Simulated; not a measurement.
**Molecular dynamics, with input and output: AlH$_{5}$O$_{2}$ (part 1 of 3)**

System: AlH$_{5}$O$_{2}$.
Method: RKS PBE-D4/def2-SVP.

It belongs to a series of runs on one base structure; here: dynamics from the highest image of the converged band. Figures and captions count atoms from 1; the log counts them from 0 in places.

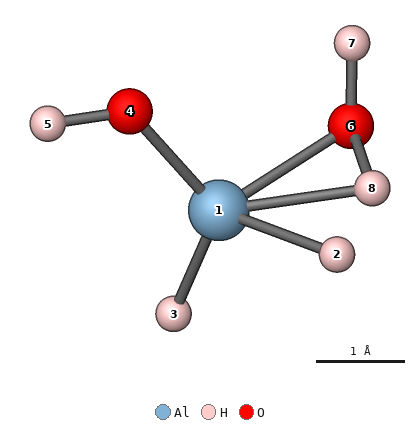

*The structure as given in the input (ball-and-stick view, seen at a tilt; atoms are numbered from 1 in the order of the input). Sticks mark near contacts.*

Bond lengths as drawn: Al–H 1.59 to 1.82 Å, Al–O 1.72 to 1.89 Å and H–O 0.97 to 1.25 Å.

## Input
```yaml
crystal:
  periodic: [false, false, false]
  atoms:
    - { symbol: Al, position_ang: [-0.096845, 0.220446, 0.010746] }
    - { symbol: H, position_ang: [0.035969, 0.026897, 1.788925] }
    - { symbol: H, position_ang: [1.244864, -0.176256, -0.743254] }
    - { symbol: O, position_ang: [-1.683014, -0.192022, -0.526081] }
    - { symbol: H, position_ang: [-1.893766, -0.911013, -1.139395] }
    - { symbol: O, position_ang: [-0.209367, 1.959588, 0.729941] }
    - { symbol: H, position_ang: [-1.104381, 2.353949, 0.729164] }
    - { symbol: H, position_ang: [-0.125659, 1.07911, 1.614655] }
basis:
  gaussian: { orbitals: def2-SVP }
hamiltonian:
  xc: pbe
  dispersion: d4
md:
  timestep: 0.5
  n_steps: 200
  ensemble: nve
  temperature: 100.0
  initial_velocities: maxwell_boltzmann
  seed: 2959
```

Launched with:
```bash
dft run input.yaml --threads 1 --pin off --max-ram 2048MiB --backend cpu --events-out ev --progress --plain --runs-dir out
```

## Log
```
Engine: dft, aarch64-unknown-linux-gnu
Functional definition: PBE
  parameter kappa = 0.804
  parameter beta = 0.06672455060314922
  exchange = pbe_x(kappa = kappa, mu = beta*pi^2/3)
  correlation = pbe_c(beta = beta)
769 factors; their error is unknown
mean field evaluation 1: about -10749.7404 eV, gradient 7.6e1 eV
mean field evaluation 2: about -10681.0875 eV, gradient 1.9e2 eV
mean field evaluation 4: about -10759.1790 eV, gradient 2.1e1 eV
mean field evaluation 8: about -10759.9218 eV, gradient 1.3e-1 eV
mean field evaluation 16: about -10759.8910 eV, gradient 3.7e-5 eV
mean field -10759.89103720 eV, -395.4187023009 hartree, gradient 3.7e-5 eV, S^2 0.000000; 0 other end points of the search recorded, 0 dependent functions left out
the calculation of the forces begins
reference -10759.89107497 eV, -395.4187036891 hartree; 17, 17 occupied and 54, 54 virtual orbitals, 769 factors
md step     0: t =     0.00 fs  T =   100.0 K  F+E_penalty+E_count = -10759.99217320 eV  E_kin = 0.077556 eV  conserved = -10759.91461720 eV  (24 SCF iters)
these checks for a lower state are left out or cut short: starts, cluster_reference, orbital_swaps, neighbouring_geometries, increment
769 factors; their error is unknown
mean field -10759.89005100 eV, -395.4186660590 hartree, gradient 6.3e-6 eV, S^2 0.000000; 0 other end points of the search recorded, 0 dependent functions left out
the calculation of the forces begins
reference -10759.89008884 eV, -395.4186674495 hartree; 17, 17 occupied and 54, 54 virtual orbitals, 769 factors
md step     1: t =     0.50 fs  T =    98.9 K  F+E_penalty+E_count = -10759.99128473 eV  E_kin = 0.076691 eV  conserved = -10759.91459411 eV  (29 SCF iters)
[... from here on the SCF iterations and repeated set-up lines of each step are left out, up to the last step ...]
md step     2: t =     1.00 fs  T =    95.7 K  F+E_penalty+E_count = -10759.98876431 eV  E_kin = 0.074221 eV  conserved = -10759.91454303 eV  (29 SCF iters)
md step     3: t =     1.50 fs  T =    91.4 K  F+E_penalty+E_count = -10759.98539632 eV  E_kin = 0.070912 eV  conserved = -10759.91448468 eV  (29 SCF iters)
md step     4: t =     2.00 fs  T =    87.2 K  F+E_penalty+E_count = -10759.98208516 eV  E_kin = 0.067646 eV  conserved = -10759.91443946 eV  (29 SCF iters)
md step     5: t =     2.50 fs  T =    84.0 K  F+E_penalty+E_count = -10759.97953260 eV  E_kin = 0.065112 eV  conserved = -10759.91442062 eV  (29 SCF iters)
md step     6: t =     3.00 fs  T =    82.0 K  F+E_penalty+E_count = -10759.97803558 eV  E_kin = 0.063607 eV  conserved = -10759.91442814 eV  (28 SCF iters)
md step     7: t =     3.50 fs  T =    81.3 K  F+E_penalty+E_count = -10759.97747760 eV  E_kin = 0.063026 eV  conserved = -10759.91445118 eV  (28 SCF iters)
md step     8: t =     4.00 fs  T =    81.3 K  F+E_penalty+E_count = -10759.97750327 eV  E_kin = 0.063032 eV  conserved = -10759.91447116 eV  (28 SCF iters)
md step     9: t =     4.50 fs  T =    81.7 K  F+E_penalty+E_count = -10759.97781024 eV  E_kin = 0.063340 eV  conserved = -10759.91447012 eV  (28 SCF iters)
md step    10: t =     5.00 fs  T =    82.5 K  F+E_penalty+E_count = -10759.97842720 eV  E_kin = 0.063987 eV  conserved = -10759.91444053 eV  (29 SCF iters)
md step    11: t =     5.50 fs  T =    84.4 K  F+E_penalty+E_count = -10759.97982697 eV  E_kin = 0.065435 eV  conserved = -10759.91439208 eV  (29 SCF iters)
md step    12: t =     6.00 fs  T =    88.2 K  F+E_penalty+E_count = -10759.98277447 eV  E_kin = 0.068425 eV  conserved = -10759.91434991 eV  (29 SCF iters)
md step    13: t =     6.50 fs  T =    94.9 K  F+E_penalty+E_count = -10759.98794344 eV  E_kin = 0.073601 eV  conserved = -10759.91434216 eV  (29 SCF iters)
md step    14: t =     7.00 fs  T =   104.6 K  F+E_penalty+E_count = -10759.99549402 eV  E_kin = 0.081112 eV  conserved = -10759.91438251 eV  (29 SCF iters)
md step    15: t =     7.50 fs  T =   116.6 K  F+E_penalty+E_count = -10760.00487117 eV  E_kin = 0.090412 eV  conserved = -10759.91445952 eV  (27 SCF iters)
md step    16: t =     8.00 fs  T =   129.5 K  F+E_penalty+E_count = -10760.01497465 eV  E_kin = 0.100431 eV  conserved = -10759.91454414 eV  (26 SCF iters)
md step    17: t =     8.50 fs  T =   141.8 K  F+E_penalty+E_count = -10760.02459134 eV  E_kin = 0.109978 eV  conserved = -10759.91461343 eV  (27 SCF iters)
md step    18: t =     9.00 fs  T =   152.3 K  F+E_penalty+E_count = -10760.03278694 eV  E_kin = 0.118130 eV  conserved = -10759.91465707 eV  (27 SCF iters)
md step    19: t =     9.50 fs  T =   160.5 K  F+E_penalty+E_count = -10760.03914325 eV  E_kin = 0.124485 eV  conserved = -10759.91465875 eV  (27 SCF iters)
md step    20: t =    10.00 fs  T =   166.8 K  F+E_penalty+E_count = -10760.04398918 eV  E_kin = 0.129388 eV  conserved = -10759.91460144 eV  (27 SCF iters)
md step    21: t =    10.50 fs  T =   172.9 K  F+E_penalty+E_count = -10760.04857806 eV  E_kin = 0.134091 eV  conserved = -10759.91448692 eV  (27 SCF iters)
md step    22: t =    11.00 fs  T =   181.4 K  F+E_penalty+E_count = -10760.05499401 eV  E_kin = 0.140650 eV  conserved = -10759.91434399 eV  (27 SCF iters)
md step    23: t =    11.50 fs  T =   195.2 K  F+E_penalty+E_count = -10760.06565490 eV  E_kin = 0.151426 eV  conserved = -10759.91422934 eV  (27 SCF iters)
md step    24: t =    12.00 fs  T =   216.9 K  F+E_penalty+E_count = -10760.08241516 eV  E_kin = 0.168205 eV  conserved = -10759.91420976 eV  (27 SCF iters)
md step    25: t =    12.50 fs  T =   246.6 K  F+E_penalty+E_count = -10760.10557574 eV  E_kin = 0.191257 eV  conserved = -10759.91431833 eV  (28 SCF iters)
md step    26: t =    13.00 fs  T =   282.3 K  F+E_penalty+E_count = -10760.13343499 eV  E_kin = 0.218915 eV  conserved = -10759.91451965 eV  (28 SCF iters)
md step    27: t =    13.50 fs  T =   319.9 K  F+E_penalty+E_count = -10760.16286062 eV  E_kin = 0.248137 eV  conserved = -10759.91472355 eV  (28 SCF iters, 3 dispersion substeps)
md step    28: t =    14.00 fs  T =   355.6 K  F+E_penalty+E_count = -10760.19066705 eV  E_kin = 0.275826 eV  conserved = -10759.91484095 eV  (28 SCF iters, 3 dispersion substeps)
md step    29: t =    14.50 fs  T =   387.0 K  F+E_penalty+E_count = -10760.21497209 eV  E_kin = 0.300135 eV  conserved = -10759.91483691 eV  (28 SCF iters, 3 dispersion substeps)
md step    30: t =    15.00 fs  T =   413.9 K  F+E_penalty+E_count = -10760.23576817 eV  E_kin = 0.321031 eV  conserved = -10759.91473744 eV  (28 SCF iters, 3 dispersion substeps)
md step    31: t =    15.50 fs  T =   438.3 K  F+E_penalty+E_count = -10760.25455801 eV  E_kin = 0.339957 eV  conserved = -10759.91460126 eV  (27 SCF iters, 3 dispersion substeps)
md step    32: t =    16.00 fs  T =   462.8 K  F+E_penalty+E_count = -10760.27343866 eV  E_kin = 0.358958 eV  conserved = -10759.91448115 eV  (26 SCF iters, 3 dispersion substeps)
md step    33: t =    16.50 fs  T =   489.7 K  F+E_penalty+E_count = -10760.29421565 eV  E_kin = 0.379812 eV  conserved = -10759.91440410 eV  (27 SCF iters, 3 dispersion substeps)
md step    34: t =    17.00 fs  T =   520.4 K  F+E_penalty+E_count = -10760.31797532 eV  E_kin = 0.403599 eV  conserved = -10759.91437628 eV  (27 SCF iters, 3 dispersion substeps)
md step    35: t =    17.50 fs  T =   555.3 K  F+E_penalty+E_count = -10760.34507429 eV  E_kin = 0.430668 eV  conserved = -10759.91440648 eV  (26 SCF iters, 3 dispersion substeps)
md step    36: t =    18.00 fs  T =   593.9 K  F+E_penalty+E_count = -10760.37510632 eV  E_kin = 0.460590 eV  conserved = -10759.91451593 eV  (26 SCF iters, 3 dispersion substeps)
md step    37: t =    18.50 fs  T =   634.2 K  F+E_penalty+E_count = -10760.40657997 eV  E_kin = 0.491857 eV  conserved = -10759.91472251 eV  (26 SCF iters, 3 dispersion substeps)
md step    38: t =    19.00 fs  T =   672.5 K  F+E_penalty+E_count = -10760.43657891 eV  E_kin = 0.521585 eV  conserved = -10759.91499432 eV  (26 SCF iters, 3 dispersion substeps)
md step    39: t =    19.50 fs  T =   704.1 K  F+E_penalty+E_count = -10760.46129172 eV  E_kin = 0.546079 eV  conserved = -10759.91521228 eV  (25 SCF iters, 3 dispersion substeps)
md step    40: t =    20.00 fs  T =   725.6 K  F+E_penalty+E_count = -10760.47794900 eV  E_kin = 0.562744 eV  conserved = -10759.91520453 eV  (27 SCF iters, 3 dispersion substeps)
md step    41: t =    20.50 fs  T =   738.1 K  F+E_penalty+E_count = -10760.48736179 eV  E_kin = 0.572477 eV  conserved = -10759.91488443 eV  (27 SCF iters, 3 dispersion substeps)
md step    42: t =    21.00 fs  T =   748.5 K  F+E_penalty+E_count = -10760.49491287 eV  E_kin = 0.580491 eV  conserved = -10759.91442207 eV  (27 SCF iters, 3 dispersion substeps)
md step    43: t =    21.50 fs  T =   765.3 K  F+E_penalty+E_count = -10760.50774636 eV  E_kin = 0.593541 eV  conserved = -10759.91420551 eV  (27 SCF iters, 3 dispersion substeps)
md step    44: t =    22.00 fs  T =   792.5 K  F+E_penalty+E_count = -10760.52907868 eV  E_kin = 0.614610 eV  conserved = -10759.91446904 eV  (27 SCF iters, 3 dispersion substeps)
md step    45: t =    22.50 fs  T =   825.1 K  F+E_penalty+E_count = -10760.55490705 eV  E_kin = 0.639898 eV  conserved = -10759.91500927 eV  (26 SCF iters, 3 dispersion substeps)
md step    46: t =    23.00 fs  T =   853.0 K  F+E_penalty+E_count = -10760.57697761 eV  E_kin = 0.661574 eV  conserved = -10759.91540348 eV  (27 SCF iters, 3 dispersion substeps)
md step    47: t =    23.50 fs  T =   868.5 K  F+E_penalty+E_count = -10760.58901449 eV  E_kin = 0.673593 eV  conserved = -10759.91542127 eV  (27 SCF iters, 3 dispersion substeps)
md step    48: t =    24.00 fs  T =   870.6 K  F+E_penalty+E_count = -10760.59036843 eV  E_kin = 0.675231 eV  conserved = -10759.91513763 eV  (27 SCF iters, 3 dispersion substeps)
md step    49: t =    24.50 fs  T =   864.4 K  F+E_penalty+E_count = -10760.58514173 eV  E_kin = 0.670376 eV  conserved = -10759.91476622 eV  (27 SCF iters, 3 dispersion substeps)
md step    50: t =    25.00 fs  T =   856.7 K  F+E_penalty+E_count = -10760.57891813 eV  E_kin = 0.664435 eV  conserved = -10759.91448323 eV  (27 SCF iters, 3 dispersion substeps)
md step    51: t =    25.50 fs  T =   853.0 K  F+E_penalty+E_count = -10760.57590033 eV  E_kin = 0.661539 eV  conserved = -10759.91436128 eV  (27 SCF iters, 3 dispersion substeps)
md step    52: t =    26.00 fs  T =   855.4 K  F+E_penalty+E_count = -10760.57783240 eV  E_kin = 0.663424 eV  conserved = -10759.91440885 eV  (27 SCF iters, 3 dispersion substeps)
md step    53: t =    26.50 fs  T =   863.1 K  F+E_penalty+E_count = -10760.58402072 eV  E_kin = 0.669399 eV  conserved = -10759.91462191 eV  (27 SCF iters, 3 dispersion substeps)
md step    54: t =    27.00 fs  T =   872.1 K  F+E_penalty+E_count = -10760.59134886 eV  E_kin = 0.676383 eV  conserved = -10759.91496620 eV  (27 SCF iters, 3 dispersion substeps)
md step    55: t =    27.50 fs  T =   876.0 K  F+E_penalty+E_count = -10760.59468249 eV  E_kin = 0.679372 eV  conserved = -10759.91531022 eV  (27 SCF iters, 3 dispersion substeps)
md step    56: t =    28.00 fs  T =   868.5 K  F+E_penalty+E_count = -10760.58900197 eV  E_kin = 0.673581 eV  conserved = -10759.91542114 eV  (26 SCF iters, 3 dispersion substeps)
md step    57: t =    28.50 fs  T =   848.4 K  F+E_penalty+E_count = -10760.57308813 eV  E_kin = 0.657981 eV  conserved = -10759.91510719 eV  (27 SCF iters, 3 dispersion substeps)
md step    58: t =    29.00 fs  T =   822.3 K  F+E_penalty+E_count = -10760.55219517 eV  E_kin = 0.637723 eV  conserved = -10759.91447196 eV  (27 SCF iters, 3 dispersion substeps)
md step    59: t =    29.50 fs  T =   802.1 K  F+E_penalty+E_count = -10760.53610232 eV  E_kin = 0.622106 eV  conserved = -10759.91399652 eV  (27 SCF iters, 3 dispersion substeps)
md step    60: t =    30.00 fs  T =   796.5 K  F+E_penalty+E_count = -10760.53189455 eV  E_kin = 0.617765 eV  conserved = -10759.91412992 eV  (27 SCF iters, 3 dispersion substeps)
md step    61: t =    30.50 fs  T =   803.0 K  F+E_penalty+E_count = -10760.53755789 eV  E_kin = 0.622802 eV  conserved = -10759.91475548 eV  (27 SCF iters, 3 dispersion substeps)
md step    62: t =    31.00 fs  T =   810.2 K  F+E_penalty+E_count = -10760.54367778 eV  E_kin = 0.628362 eV  conserved = -10759.91531564 eV  (26 SCF iters, 3 dispersion substeps)
md step    63: t =    31.50 fs  T =   807.3 K  F+E_penalty+E_count = -10760.54152761 eV  E_kin = 0.626114 eV  conserved = -10759.91541401 eV  (26 SCF iters, 3 dispersion substeps)
md step    64: t =    32.00 fs  T =   791.8 K  F+E_penalty+E_count = -10760.52917083 eV  E_kin = 0.614087 eV  conserved = -10759.91508351 eV  (26 SCF iters, 3 dispersion substeps)
md step    65: t =    32.50 fs  T =   769.4 K  F+E_penalty+E_count = -10760.51133066 eV  E_kin = 0.596731 eV  conserved = -10759.91459976 eV  (26 SCF iters, 3 dispersion substeps)
md step    66: t =    33.00 fs  T =   749.2 K  F+E_penalty+E_count = -10760.49529535 eV  E_kin = 0.581075 eV  conserved = -10759.91422069 eV  (26 SCF iters, 3 dispersion substeps)
md step    67: t =    33.50 fs  T =   738.5 K  F+E_penalty+E_count = -10760.48679688 eV  E_kin = 0.572725 eV  conserved = -10759.91407161 eV  (26 SCF iters, 3 dispersion substeps)
md step    68: t =    34.00 fs  T =   740.0 K  F+E_penalty+E_count = -10760.48804911 eV  E_kin = 0.573879 eV  conserved = -10759.91416996 eV  (26 SCF iters, 3 dispersion substeps)
md step    69: t =    34.50 fs  T =   751.8 K  F+E_penalty+E_count = -10760.49757179 eV  E_kin = 0.583088 eV  conserved = -10759.91448403 eV  (27 SCF iters, 3 dispersion substeps)
md step    70: t =    35.00 fs  T =   768.1 K  F+E_penalty+E_count = -10760.51062221 eV  E_kin = 0.595693 eV  conserved = -10759.91492956 eV  (26 SCF iters, 3 dispersion substeps)
md step    71: t =    35.50 fs  T =   780.2 K  F+E_penalty+E_count = -10760.52042586 eV  E_kin = 0.605103 eV  conserved = -10759.91532316 eV  (26 SCF iters, 3 dispersion substeps)
md step    72: t =    36.00 fs  T =   781.0 K  F+E_penalty+E_count = -10760.52115431 eV  E_kin = 0.605751 eV  conserved = -10759.91540340 eV  (25 SCF iters, 3 dispersion substeps)
md step    73: t =    36.50 fs  T =   769.8 K  F+E_penalty+E_count = -10760.51201732 eV  E_kin = 0.597017 eV  conserved = -10759.91500053 eV  (26 SCF iters, 3 dispersion substeps)
md step    74: t =    37.00 fs  T =   754.6 K  F+E_penalty+E_count = -10760.49953948 eV  E_kin = 0.585237 eV  conserved = -10759.91430245 eV  (26 SCF iters, 3 dispersion substeps)
md step    75: t =    37.50 fs  T =   748.5 K  F+E_penalty+E_count = -10760.49434993 eV  E_kin = 0.580477 eV  conserved = -10759.91387270 eV  (26 SCF iters, 3 dispersion substeps)
md step    76: t =    38.00 fs  T =   759.0 K  F+E_penalty+E_count = -10760.50280901 eV  E_kin = 0.588673 eV  conserved = -10759.91413607 eV  (25 SCF iters, 3 dispersion substeps)
md step    77: t =    38.50 fs  T =   781.5 K  F+E_penalty+E_count = -10760.52096114 eV  E_kin = 0.606094 eV  conserved = -10759.91486740 eV  (26 SCF iters, 3 dispersion substeps)
md step    78: t =    39.00 fs  T =   802.4 K  F+E_penalty+E_count = -10760.53775802 eV  E_kin = 0.622305 eV  conserved = -10759.91545306 eV  (27 SCF iters, 3 dispersion substeps)
md step    79: t =    39.50 fs  T =   810.4 K  F+E_penalty+E_count = -10760.54400621 eV  E_kin = 0.628479 eV  conserved = -10759.91552714 eV  (26 SCF iters, 3 dispersion substeps)
md step    80: t =    40.00 fs  T =   803.2 K  F+E_penalty+E_count = -10760.53810446 eV  E_kin = 0.622940 eV  conserved = -10759.91516490 eV  (26 SCF iters, 3 dispersion substeps)
md step    81: t =    40.50 fs  T =   787.3 K  F+E_penalty+E_count = -10760.52528228 eV  E_kin = 0.610627 eV  conserved = -10759.91465519 eV  (26 SCF iters, 3 dispersion substeps)
md step    82: t =    41.00 fs  T =   772.3 K  F+E_penalty+E_count = -10760.51325118 eV  E_kin = 0.598993 eV  conserved = -10759.91425772 eV  (27 SCF iters, 3 dispersion substeps)
md step    83: t =    41.50 fs  T =   765.8 K  F+E_penalty+E_count = -10760.50805780 eV  E_kin = 0.593948 eV  conserved = -10759.91410985 eV  (27 SCF iters, 3 dispersion substeps)
md step    84: t =    42.00 fs  T =   770.7 K  F+E_penalty+E_count = -10760.51193922 eV  E_kin = 0.597692 eV  conserved = -10759.91424686 eV  (27 SCF iters, 3 dispersion substeps)
md step    85: t =    42.50 fs  T =   784.2 K  F+E_penalty+E_count = -10760.52282871 eV  E_kin = 0.608197 eV  conserved = -10759.91463169 eV  (27 SCF iters, 3 dispersion substeps)
md step    86: t =    43.00 fs  T =   799.1 K  F+E_penalty+E_count = -10760.53486499 eV  E_kin = 0.619729 eV  conserved = -10759.91513616 eV  (27 SCF iters, 3 dispersion substeps)
md step    87: t =    43.50 fs  T =   805.7 K  F+E_penalty+E_count = -10760.54038150 eV  E_kin = 0.624864 eV  conserved = -10759.91551731 eV  (27 SCF iters, 3 dispersion substeps)
md step    88: t =    44.00 fs  T =   797.3 K  F+E_penalty+E_count = -10760.53381588 eV  E_kin = 0.618327 eV  conserved = -10759.91548913 eV  (27 SCF iters, 3 dispersion substeps)
md step    89: t =    44.50 fs  T =   775.1 K  F+E_penalty+E_count = -10760.51606560 eV  E_kin = 0.601123 eV  conserved = -10759.91494270 eV  (27 SCF iters, 3 dispersion substeps)
md step    90: t =    45.00 fs  T =   749.9 K  F+E_penalty+E_count = -10760.49576392 eV  E_kin = 0.581569 eV  conserved = -10759.91419532 eV  (27 SCF iters, 3 dispersion substeps)
md step    91: t =    45.50 fs  T =   735.4 K  F+E_penalty+E_count = -10760.48421847 eV  E_kin = 0.570354 eV  conserved = -10759.91386428 eV  (27 SCF iters, 3 dispersion substeps)
md step    92: t =    46.00 fs  T =   737.7 K  F+E_penalty+E_count = -10760.48636604 eV  E_kin = 0.572117 eV  conserved = -10759.91424883 eV  (27 SCF iters, 3 dispersion substeps)
md step    93: t =    46.50 fs  T =   749.8 K  F+E_penalty+E_count = -10760.49650589 eV  E_kin = 0.581531 eV  conserved = -10759.91497471 eV  (27 SCF iters, 3 dispersion substeps)
md step    94: t =    47.00 fs  T =   758.4 K  F+E_penalty+E_count = -10760.50362356 eV  E_kin = 0.588178 eV  conserved = -10759.91544508 eV  (27 SCF iters, 3 dispersion substeps)
md step    95: t =    47.50 fs  T =   754.0 K  F+E_penalty+E_count = -10760.50019217 eV  E_kin = 0.584781 eV  conserved = -10759.91541099 eV  (25 SCF iters, 3 dispersion substeps)
md step    96: t =    48.00 fs  T =   736.6 K  F+E_penalty+E_count = -10760.48626057 eV  E_kin = 0.571246 eV  conserved = -10759.91501501 eV  (27 SCF iters, 3 dispersion substeps)
md step    97: t =    48.50 fs  T =   713.2 K  F+E_penalty+E_count = -10760.46763484 eV  E_kin = 0.553105 eV  conserved = -10759.91452965 eV  (28 SCF iters, 3 dispersion substeps)
md step    98: t =    49.00 fs  T =   693.1 K  F+E_penalty+E_count = -10760.45169783 eV  E_kin = 0.537529 eV  conserved = -10759.91416845 eV  (28 SCF iters, 3 dispersion substeps)
md step    99: t =    49.50 fs  T =   683.3 K  F+E_penalty+E_count = -10760.44396768 eV  E_kin = 0.529922 eV  conserved = -10759.91404571 eV  (29 SCF iters, 3 dispersion substeps)
md step   100: t =    50.00 fs  T =   686.1 K  F+E_penalty+E_count = -10760.44631327 eV  E_kin = 0.532110 eV  conserved = -10759.91420353 eV  (27 SCF iters, 3 dispersion substeps)
md step   101: t =    50.50 fs  T =   698.5 K  F+E_penalty+E_count = -10760.45631600 eV  E_kin = 0.541705 eV  conserved = -10759.91461073 eV  (27 SCF iters, 3 dispersion substeps)
md step   102: t =    51.00 fs  T =   712.5 K  F+E_penalty+E_count = -10760.46772983 eV  E_kin = 0.552612 eV  conserved = -10759.91511766 eV  (27 SCF iters, 3 dispersion substeps)
md step   103: t =    51.50 fs  T =   718.8 K  F+E_penalty+E_count = -10760.47289408 eV  E_kin = 0.557448 eV  conserved = -10759.91544576 eV  (27 SCF iters, 3 dispersion substeps)
md step   104: t =    52.00 fs  T =   711.5 K  F+E_penalty+E_count = -10760.46714948 eV  E_kin = 0.551840 eV  conserved = -10759.91530942 eV  (27 SCF iters, 3 dispersion substeps)
```

Time and hardware: the PBE-D4/def2-SVP dynamics run behind this (8 atoms in its input) took 4.7 min on one thread of Arm Neoverse V2, with a peak memory of 0.12 GiB. The host was shared, so the time is rough. The program was a development build.
